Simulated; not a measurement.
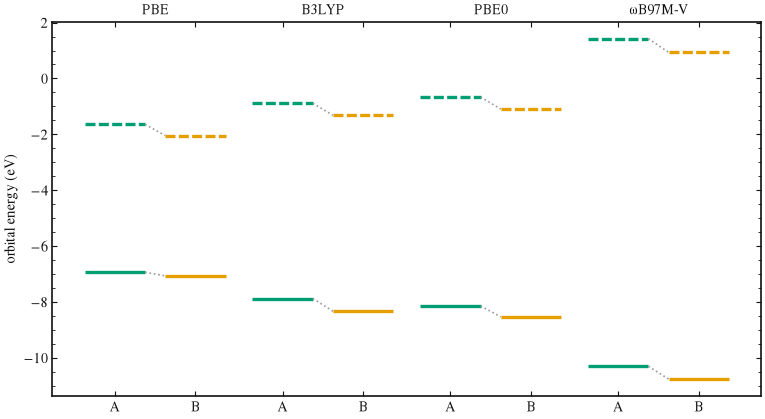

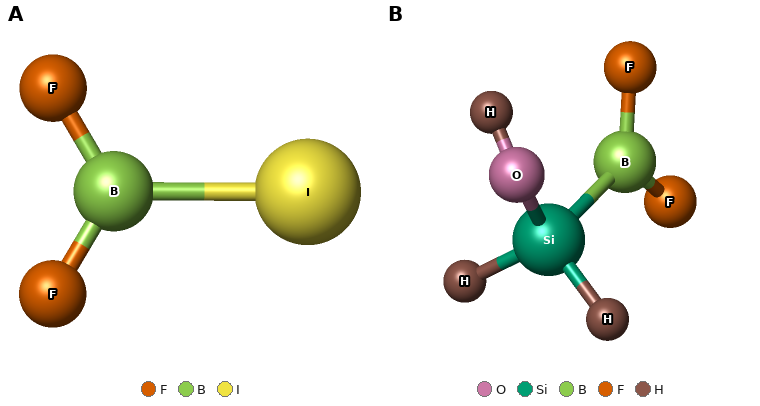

One change: A, BIF₂ (SMILES FB(F)I), becomes B, BSiH₃OF₂ (SMILES O[SiH2]B(F)F). I on B is replaced by SiH₃O (bound through Si). HOMO (solid) and LUMO (dashed) computed in def2-TZVPP at PBE0-D4/def2-TZVP geometries, both minima by their frequencies, gas phase. Empty levels above zero depend strongly on the basis.

Q: What does the change do to HOMO and LUMO?

A: PBE: the HOMO falls by 0.13 eV, the LUMO falls by 0.40 eV, and the separation goes from 5.29 to 5.02 eV. B3LYP: the HOMO falls by 0.45 eV, the LUMO falls by 0.43 eV, and the separation goes from 6.99 to 7.01 eV. PBE0: the HOMO falls by 0.39 eV, the LUMO falls by 0.43 eV, and the separation goes from 7.48 to 7.44 eV. ωB97M-V: the HOMO falls by 0.46 eV, the LUMO falls by 0.49 eV, and the separation goes from 11.72 to 11.70 eV.

Q: Do the functionals agree on the effect?

A: They agree on the direction for both levels; the HOMO shift lies between −0.46 and −0.13 eV and the LUMO shift between −0.49 and −0.40 eV, while the separations themselves differ by up to 6.7 eV between functionals.

Caveats: core potentials past krypton; spin-orbit coupling is left out, and with I it can shift these values; one conformer of each flexible molecule.
